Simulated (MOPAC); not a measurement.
# C$_{2}$H$_{4}$AlN: geometry relaxation (part 1 of 2)

System: C$_{2}$H$_{4}$AlN.
Method: PM7-, closed shell (MOPAC 23.2.5).

The geometry comes from this level: GFN2-xTB.

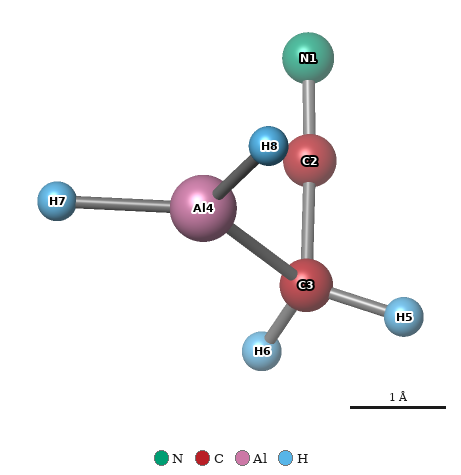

Fig. 1: The structure as given in the input (ball-and-stick view, seen at a tilt; atoms are numbered from 1 in the order of the input). Sticks mark near contacts.

**Input file (mopac_ase.py)**
```python
from ase.calculators.mopac import MOPAC
from ase.vibrations import Vibrations
from ase.optimize import BFGS
from ase import Atoms

atoms = Atoms(
    ['N', 'C', 'C', 'Al', 'H', 'H', 'H', 'H'],
    positions=[
        [-1.065280, 1.064710, 1.651110],
        [-0.193280, 0.839600, 0.936010],
        [0.833140, 0.475100, 0.000460],
        [-0.436660, -0.935720, -0.682840],
        [1.729710, 0.173350, 0.554050],
        [1.076100, 1.343460, -0.622190],
        [-1.440490, -0.632200, -1.812170],
        [-0.503230, -2.328300, -0.024430],
    ],
)
mopac = MOPAC(label="job", method="PM7-", task="1SCF GRADIENTS PRECISE AUX(PRECISION=6) THREADS=1")
atoms.calc = mopac
opt = BFGS(atoms, trajectory="opt.traj")
done = opt.run(fmax=0.05, steps=80)
print("converged:", done)
energy = atoms.get_potential_energy()
print("E =", round(energy, 6), "eV")
print("forces (eV/A):")
for sym, f in zip(atoms.get_chemical_symbols(), atoms.get_forces()):
    print(f"{sym:2s} {f[0]:10.5f} {f[1]:10.5f} {f[2]:10.5f}")
print("dipole (e A):", atoms.get_dipole_moment().round(4))
homo, lumo = mopac.get_homo_lumo_levels()
print(f"HOMO {homo:.3f} eV, LUMO {lumo:.3f} eV, gap {lumo - homo:.3f} eV")
print("final positions (A):")
for atom in atoms:
    print(f"{atom.symbol:2s} {atom.x:11.6f} {atom.y:11.6f} {atom.z:11.6f}")
vib = Vibrations(atoms, name="vib", delta=0.01)
vib.run()
vib.summary()
```

Command:
```bash
export ASE_MOPAC_COMMAND="mopac PREFIX.mop > /dev/null 2>&1"
python mopac_ase.py
```

**The program's output**
```
Step          Energy          fmax
BFGS:    0         3.569652        2.903473
BFGS:    1         3.466887        5.352892
BFGS:    2         3.331908        2.254121
BFGS:    3         3.238923        0.978885
BFGS:    4         3.181664        0.754433
BFGS:    5         3.130834        0.887334
BFGS:    6         2.984239        1.290539
BFGS:    7         1.155739        6.542789
BFGS:    8         0.365878        2.690970
BFGS:    9        -0.005047        1.122836
BFGS:   10        -0.052195        0.852962
BFGS:   11        -0.112871        0.680524
BFGS:   12        -0.167445        0.732126
BFGS:   13        -0.196074        0.595471
BFGS:   14        -0.211776        0.416750
BFGS:   15        -0.225660        0.434289
BFGS:   16        -0.236968        0.367674
BFGS:   17        -0.245680        0.295225
BFGS:   18        -0.251690        0.207276
BFGS:   19        -0.254821        0.115092
BFGS:   20        -0.256019        0.086517
BFGS:   21        -0.256593        0.072567
BFGS:   22        -0.257259        0.077444
BFGS:   23        -0.258502        0.129611
BFGS:   24        -0.260361        0.168799
BFGS:   25        -0.262297        0.148789
BFGS:   26        -0.263611        0.092255
BFGS:   27        -0.264567        0.109946
BFGS:   28        -0.265580        0.100520
BFGS:   29        -0.266521        0.104417
BFGS:   30        -0.267268        0.112861
BFGS:   31        -0.267960        0.097509
BFGS:   32        -0.268853        0.104347
BFGS:   33        -0.269982        0.116424
BFGS:   34        -0.270918        0.080342
BFGS:   35        -0.271376        0.059313
BFGS:   36        -0.271633        0.047718
converged: True
E = -0.271633 eV
forces (eV/A):
N    -0.03628   -0.02121   -0.00242
C     0.02419    0.01129    0.00207
C     0.00825   -0.00275   -0.00798
Al    0.01753    0.03691    0.02465
H     0.02225   -0.01972    0.01035
H     0.00250    0.01165   -0.02932
H    -0.00788   -0.03263    0.02591
H    -0.03057    0.01646   -0.02326
dipole (e A): [-0.0327  0.6995  0.6793]
HOMO -13.432 eV, LUMO -3.218 eV, gap 10.214 eV
final positions (A):
N    -1.092605    1.256680    1.851321
C    -0.258105    0.969440    1.100261
C     0.788878    0.643868    0.193427
Al    0.127999   -1.180545   -1.216116
H     1.630903    0.001330    0.534255
H     0.922034    1.247973   -0.730926
H    -1.524101   -0.623374   -1.745221
H    -0.594993   -2.315371    0.012999
---------------------
  #    meV     cm^-1
---------------------
  0    3.6i     29.3i
  1    1.0i      8.1i
  2    0.0i      0.2i
  3    0.0i      0.1i
  4    0.0       0.2
  5    1.6      12.9
  6   11.7      94.4
  7   15.2     122.9
  8   41.1     331.5
  9   47.8     385.6
 10   51.5     415.5
 11   52.3     421.9
 12   64.9     523.8
 13   67.9     547.9
 14   91.0     734.2
 15  124.2    1001.9
 16  132.7    1070.5
 17  142.3    1147.4
 18  160.3    1292.7
 19  231.1    1864.0
 20  238.6    1924.2
 21  299.9    2418.9
 22  320.9    2588.4
 23  326.9    2636.8
---------------------
Zero-point energy: 1.211 eV
```

**Trajectory as extended XYZ (Å, eV, eV/Å), 37 frames, from step=0 to step=36**
```
8
Properties=species:S:1:pos:R:3:forces:R:3 step=0 energy=3.56965
N    -1.0653    1.0647    1.6511   -1.7338   1.0961   2.0549
C    -0.1933    0.8396    0.9360    0.5722  -0.1213  -0.4311
C     0.8331    0.4751    0.0005    1.4898   2.1148   1.2597
Al   -0.4367   -0.9357   -0.6828   -0.3063  -1.4399  -1.2743
H     1.7297    0.1734    0.5541    0.4741  -0.5366  -0.3279
H     1.0761    1.3435   -0.6222    0.2448  -0.1355  -0.7332
H    -1.4405   -0.6322   -1.8122   -0.5965  -0.0947  -0.7018
H    -0.5032   -2.3283   -0.0244   -0.1444  -0.8829   0.1537
8
Properties=species:S:1:pos:R:3:forces:R:3 step=1 energy=3.46689
N    -1.0900    1.0804    1.6805    2.8742  -0.3296  -1.9557
C    -0.1851    0.8379    0.9299   -3.9116   1.2356   3.4390
C     0.8544    0.5053    0.0185    0.0180   0.4486   0.4464
Al   -0.4410   -0.9563   -0.7010    0.7215  -0.1082  -0.4985
H     1.7365    0.1657    0.5494    0.6506  -0.4760  -0.1749
H     1.0796    1.3415   -0.6327    0.3299   0.0971  -0.7510
H    -1.4490   -0.6336   -1.8222   -0.5713  -0.0443  -0.6805
H    -0.5053   -2.3409   -0.0222   -0.1113  -0.8231   0.1752
8
Properties=species:S:1:pos:R:3:forces:R:3 step=2 energy=3.33191
N    -1.0835    1.0920    1.6881   -0.9522   0.6317   1.1554
C    -0.2187    0.8493    0.9604    1.3452  -0.0818  -0.8283
C     0.8752    0.5393    0.0406   -2.0766  -0.7681   0.4229
Al   -0.4376   -0.9774   -0.7240    1.5493   0.9226   0.0866
H     1.7499    0.1532    0.5430    0.4351  -0.2405  -0.0465
H     1.0865    1.3407   -0.6508    0.2236   0.1421  -0.4283
H    -1.4633   -0.6353   -1.8391   -0.4283  -0.0365  -0.4817
H    -0.5085   -2.3619   -0.0182   -0.0961  -0.5695   0.1199
8
Properties=species:S:1:pos:R:3:forces:R:3 step=3 energy=3.23892
N    -1.0858    1.0995    1.6967   -0.3199   0.4696   0.6386
C    -0.2175    0.8529    0.9634    0.3400   0.2208   0.0366
C     0.8537    0.5352    0.0488   -0.7447  -0.2738   0.1517
Al   -0.4176   -0.9692   -0.7266    0.9112   0.2173  -0.2842
H     1.7580    0.1479    0.5413    0.0103  -0.1211  -0.1894
H     1.0906    1.3425   -0.6595    0.0376  -0.1782  -0.1297
H    -1.4712   -0.6360   -1.8482   -0.1342  -0.1568  -0.1355
H    -0.5102   -2.3727   -0.0160   -0.1002  -0.1778  -0.0881
8
Properties=species:S:1:pos:R:3:forces:R:3 step=4 energy=3.18166
N    -1.0900    1.1167    1.7158    0.1350   0.3388   0.2543
C    -0.2221    0.8641    0.9775   -0.1549   0.3658   0.4558
C     0.8346    0.5374    0.0620    0.0775   0.0028  -0.0420
Al   -0.3870   -0.9676   -0.7418    0.4306  -0.3037  -0.5399
H     1.7652    0.1392    0.5340   -0.3856   0.0040  -0.2388
H     1.0951    1.3383   -0.6714   -0.1678  -0.3968   0.1685
H    -1.4816   -0.6408   -1.8599    0.1604  -0.2488   0.2197
H    -0.5143   -2.3873   -0.0162   -0.0953   0.2380  -0.2776
8
Properties=species:S:1:pos:R:3:forces:R:3 step=5 energy=3.13083
N    -1.0929    1.1397    1.7398    0.4576   0.2382  -0.0243
C    -0.2276    0.8805    0.9973   -0.3119   0.3801   0.5542
C     0.8183    0.5413    0.0752    0.3245   0.0999  -0.0879
Al   -0.3509   -0.9727   -0.7666    0.2191  -0.5477  -0.6629
H     1.7656    0.1306    0.5230   -0.6128   0.0654  -0.1956
H     1.0964    1.3277   -0.6802   -0.3239  -0.4591   0.3395
H    -1.4890   -0.6496   -1.8674    0.3377  -0.2821   0.4492
H    -0.5199   -2.3974   -0.0212   -0.0903   0.5054  -0.3723
8
Properties=species:S:1:pos:R:3:forces:R:3 step=6 energy=2.98424
N    -1.0935    1.2068    1.8057    0.9703   0.0586  -0.4813
C    -0.2393    0.9296    1.0538   -0.3946   0.3616   0.5704
C     0.7727    0.5490    0.1091    0.4425   0.2155  -0.0507
Al   -0.2464   -0.9949   -0.8455    0.2994  -0.8113  -0.9579
H     1.7522    0.1095    0.4912   -0.9724   0.0771  -0.0036
H     1.0915    1.2904   -0.6951   -0.6667  -0.4561   0.5531
H    -1.5005   -0.6791   -1.8763    0.4647  -0.2660   0.7618
H    -0.5367   -2.4113   -0.0428   -0.1432   0.8205  -0.3918
8
Properties=species:S:1:pos:R:3:forces:R:3 step=7 energy=1.15574
N    -1.0905    1.3042    1.8992    1.3951  -0.1852  -0.9452
C    -0.2538    1.0015    1.1348   -0.7882  -0.2312   0.1721
C     0.7044    0.5594    0.1585    2.8723   4.9140   3.2266
Al   -0.0897   -1.0293   -0.9649    2.1184  -2.1666  -3.2418
H     1.7272    0.0792    0.4463   -1.5155  -0.7406   0.0388
H     1.0798    1.2350   -0.7137   -1.4670  -0.7730   0.1248
H    -1.5153   -0.7228   -1.8849   -1.6832   0.2717  -0.3966
H    -0.5622   -2.4272   -0.0753   -0.9319  -1.0891   1.0213
8
Properties=species:S:1:pos:R:3:forces:R:3 step=8 energy=0.36588
N    -1.0855    1.2777    1.8708    0.3466  -0.1265  -0.3088
C    -0.2590    0.9721    1.1076   -0.5280   0.5801   0.8438
C     0.7738    0.6571    0.2159    1.9976   1.2037   0.0784
Al   -0.0926   -1.0512   -0.9841    1.9331  -0.7379  -1.7204
H     1.7243    0.0689    0.4568   -0.9359  -0.3072   0.3603
H     1.0679    1.2417   -0.7200   -0.9948  -0.1535   0.2364
H    -1.5567   -0.7015   -1.9086   -1.1289   0.1559  -0.1463
H    -0.5721   -2.4647   -0.0385   -0.6896  -0.6146   0.6567
8
Properties=species:S:1:pos:R:3:forces:R:3 step=9 energy=-0.00505
N    -1.0866    1.3152    1.9082    0.3335  -0.2030  -0.3774
C    -0.2612    1.0101    1.1466    0.3403   0.3381   0.1217
C     0.7875    0.6886    0.2399    0.2877   0.2319   0.0813
Al    0.0231   -1.0748   -1.0691    0.0778  -0.7960  -0.7881
H     1.6874    0.0521    0.4434   -0.3844  -0.2925   0.6817
H     1.0393    1.2104   -0.7176   -0.7423   0.3877   0.0142
H    -1.5902   -0.7158   -1.9155    0.1531  -0.0266   0.3486
H    -0.5994   -2.4859   -0.0360   -0.0657   0.3603  -0.0821
8
Properties=species:S:1:pos:R:3:forces:R:3 step=10 energy=-0.05219
N    -1.0860    1.3236    1.9162    0.3892  -0.2022  -0.4096
C    -0.2551    1.0250    1.1578    0.2717   0.2702   0.0989
C     0.7883    0.6963    0.2475    0.2009  -0.0399  -0.1560
Al    0.0503   -1.0895   -1.0976   -0.2741  -0.6567  -0.4702
H     1.6779    0.0430    0.4489   -0.3615  -0.1969   0.6702
H     1.0253    1.2097   -0.7203   -0.6769   0.3921   0.0923
H    -1.5953   -0.7204   -1.9147    0.3860  -0.0638   0.3957
H    -0.6054   -2.4876   -0.0379    0.0648   0.4972  -0.2213
8
Properties=species:S:1:pos:R:3:forces:R:3 step=11 energy=-0.11287
N    -1.0847    1.3269    1.9189    0.4900  -0.1718  -0.4398
C    -0.2405    1.0445    1.1685    0.0978   0.1412   0.0793
C     0.7955    0.7048    0.2524    0.0985  -0.2947  -0.3764
Al    0.0696   -1.1151   -1.1319   -0.4351  -0.3704  -0.1180
H     1.6668    0.0276    0.4708   -0.3598  -0.0277   0.5298
H     0.9994    1.2217   -0.7254   -0.5295   0.2809   0.2311
H    -1.5968   -0.7244   -1.9121    0.5034  -0.0948   0.3937
H    -0.6094   -2.4862   -0.0412    0.1347   0.5374  -0.2998
8
Properties=species:S:1:pos:R:3:forces:R:3 step=12 energy=-0.16745
N    -1.0808    1.3243    1.9143    0.5857  -0.1015  -0.4274
C    -0.2201    1.0630    1.1748   -0.1323  -0.0485   0.0286
C     0.8049    0.7071    0.2494    0.0068  -0.3395  -0.3795
Al    0.0736   -1.1436   -1.1604   -0.2956  -0.0602   0.0937
H     1.6557    0.0115    0.5051   -0.3601   0.1323   0.2694
H     0.9671    1.2445   -0.7295   -0.3275   0.0700   0.3386
H    -1.5911   -0.7275   -1.9066    0.4252  -0.0980   0.3378
H    -0.6093   -2.4793   -0.0471    0.0979   0.4453  -0.2613
8
Properties=species:S:1:pos:R:3:forces:R:3 step=13 energy=-0.19607
N    -1.0741    1.3213    1.9077    0.5158  -0.0092  -0.2974
C    -0.2060    1.0714    1.1749   -0.2256  -0.2141  -0.0830
C     0.8076    0.7007    0.2410   -0.0046  -0.1952  -0.2152
Al    0.0684   -1.1586   -1.1716   -0.0096   0.1074   0.0966
H     1.6472    0.0039    0.5307   -0.3321   0.1690   0.0590
H     0.9450    1.2616   -0.7285   -0.1869  -0.0894   0.3202
H    -1.5813   -0.7303   -1.9000    0.2372  -0.0674   0.2650
H    -0.6066   -2.4700   -0.0542    0.0058   0.2987  -0.1453
8
Properties=species:S:1:pos:R:3:forces:R:3 step=14 energy=-0.21178
N    -1.0659    1.3228    1.9046    0.3544   0.0635  -0.1340
C    -0.2001    1.0719    1.1722   -0.2265  -0.3031  -0.1747
C     0.8036    0.6908    0.2329    0.0307  -0.0206  -0.0426
Al    0.0674   -1.1617   -1.1740    0.1806   0.1365   0.0266
H     1.6390    0.0031    0.5426   -0.2587   0.1031  -0.0384
H     0.9329    1.2679   -0.7237   -0.1175  -0.1403   0.2051
H    -1.5720   -0.7339   -1.8931    0.0926  -0.0309   0.2075
H    -0.6049   -2.4608   -0.0615   -0.0556   0.1917  -0.0496
8
Properties=species:S:1:pos:R:3:forces:R:3 step=15 energy=-0.22566
N    -1.0548    1.3295    1.9051    0.1757   0.1081   0.0118
C    -0.1992    1.0675    1.1673   -0.2360  -0.3140  -0.1852
C     0.7956    0.6791    0.2253    0.0676   0.1370   0.1075
Al    0.0745   -1.1591   -1.1755    0.2529   0.0809  -0.0554
H     1.6278    0.0045    0.5481   -0.1236  -0.0238  -0.0708
H     0.9228    1.2675   -0.7163   -0.0644  -0.1150   0.0192
H    -1.5619   -0.7392   -1.8837    0.0049   0.0046   0.1587
H    -0.6048   -2.4497   -0.0702   -0.0771   0.1223   0.0142
8
Properties=species:S:1:pos:R:3:forces:R:3 step=16 energy=-0.23697
N    -1.0429    1.3408    1.9095    0.0563   0.1014   0.0730
C    -0.2033    1.0595    1.1618   -0.2726  -0.2314  -0.0857
C     0.7869    0.6700    0.2209    0.0769   0.1949   0.1616
Al    0.0896   -1.1544   -1.1794    0.1796  -0.0159  -0.0988
H     1.6156    0.0050    0.5490    0.0267  -0.1405  -0.0520
H     0.9138    1.2625   -0.7099   -0.0208  -0.0417  -0.1515
H    -1.5531   -0.7452   -1.8729    0.0030   0.0271   0.1276
H    -0.6065   -2.4381   -0.0789   -0.0490   0.1059   0.0258
8
Properties=species:S:1:pos:R:3:forces:R:3 step=17 energy=-0.24568
N    -1.0327    1.3539    1.9168   -0.0085   0.0544   0.0625
C    -0.2117    1.0505    1.1575   -0.2737  -0.1017   0.0433
C     0.7797    0.6651    0.2200    0.0570   0.1444   0.1148
Al    0.1085   -1.1513   -1.1865    0.0351  -0.0887  -0.0864
H     1.6053    0.0022    0.5481    0.1227  -0.1850  -0.0200
H     0.9054    1.2566   -0.7077    0.0108   0.0220  -0.2269
H    -1.5455   -0.7506   -1.8616    0.0517   0.0382   0.1064
H    -0.6092   -2.4264   -0.0866    0.0050   0.1165   0.0063
8
Properties=species:S:1:pos:R:3:forces:R:3 step=18 energy=-0.25169
N    -1.0259    1.3655    1.9246   -0.0502  -0.0014   0.0295
C    -0.2217    1.0428    1.1552   -0.1820   0.0043   0.0991
C     0.7750    0.6638    0.2213    0.0207   0.0427   0.0255
Al    0.1246   -1.1512   -1.1947   -0.0726  -0.1004  -0.0414
H     1.5994   -0.0036    0.5473    0.1229  -0.1430  -0.0054
H     0.8987    1.2526   -0.7101    0.0227   0.0354  -0.1836
H    -1.5389   -0.7542   -1.8511    0.0906   0.0449   0.0847
H    -0.6112   -2.4155   -0.0925    0.0478   0.1174  -0.0083
```

Run time: the MOPAC run behind this (8 atoms in its input) took 3.3 s on one thread of Intel Xeon 6975P-C (Granite Rapids). The host was shared with other jobs, which can slow a run.
